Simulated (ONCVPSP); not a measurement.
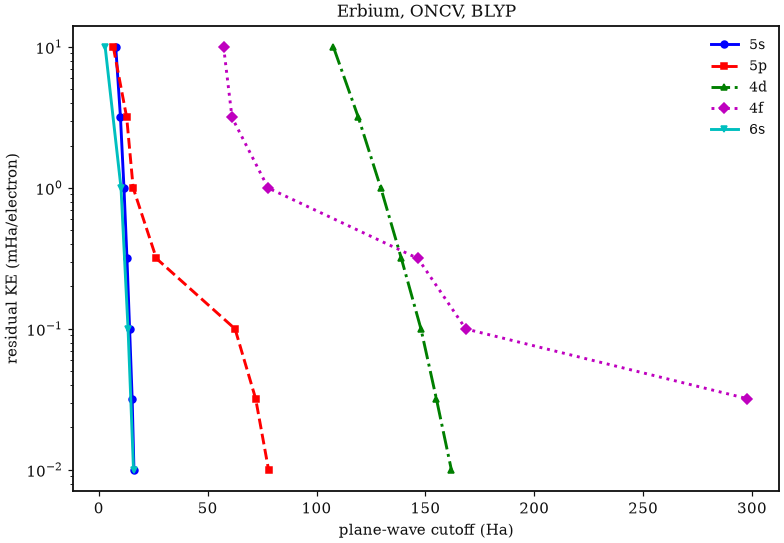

Residual kinetic energy of the pseudo-waves (the first of each channel, and further valence shells) beyond the plane-wave cutoff, as the generator prints it.

ONCVPSP 4.0.1 input (lines: element, Z, core and valence counts, functional; n l f; lmax; l rc ep ncon nbas qcut; lloc lpopt rc5 dvloc0; l nproj debl; icmod fcfact rcfact), BLYP, scalar-relativistic:

```
  Er 68.00    8    5  -106131      upf
    1    0    2.00
    2    0    2.00
    2    1    6.00
    3    0    2.00
    3    1    6.00
    3    2   10.00
    4    0    2.00
    4    1    6.00
    4    2   10.00
    4    3   12.00
    5    0    2.00
    5    1    6.00
    6    0    2.00
    3
    0    2.40    0.00    5    9    6.10
    1    1.65    0.00    4    8    5.80
    2    0.85    0.00    5   10   18.90
    3    1.30    0.00    4    8   11.30
    4    5    0.60   -2.00
    0    2    1.30
    1    3    0.70
    2    2    1.40
    3    2    1.50
    4    0.65    0.00
```

In the p channel the program set the typed energies aside and used -0.961, 0.250, 0.950 Ha. In the d channel the program set the typed energies aside and used -6.066, 0.250 Ha.

Q: Which wave is the hardest at 1 mHa per electron, and which settings govern it?

A: 4d, with rc = 0.85 bohr and qcut = 18.9 1/bohr. The optimisation minimises, but can't always remove, the kinetic energy above qcut²/2 = 178.6 Ha, and a larger rc would as a rule soften the wave at some cost in transferability.

Q: Which cutoffs does the potential need for its occupied states?

A: 130 Ha for 1 mHa and 169 Ha for 0.1 mHa per electron. The first is set by 4d.

Q: At which cutoff does each wave reach 1 mHa per electron?

A: 4d: 130 Ha; 4f: 78 Ha; 5p: 16 Ha; 5s: 12 Ha; 6s: 10 Ha.

The potential isn't sound: its ghost test gives GHOST(-) flagged for s at -852.2 eV, p at -252.0 eV; GHOST(+) flagged for s at 61.9 eV.

Cost: the ONCVPSP run behind this took 8.8 s (wall time) on one thread (processor not recorded).
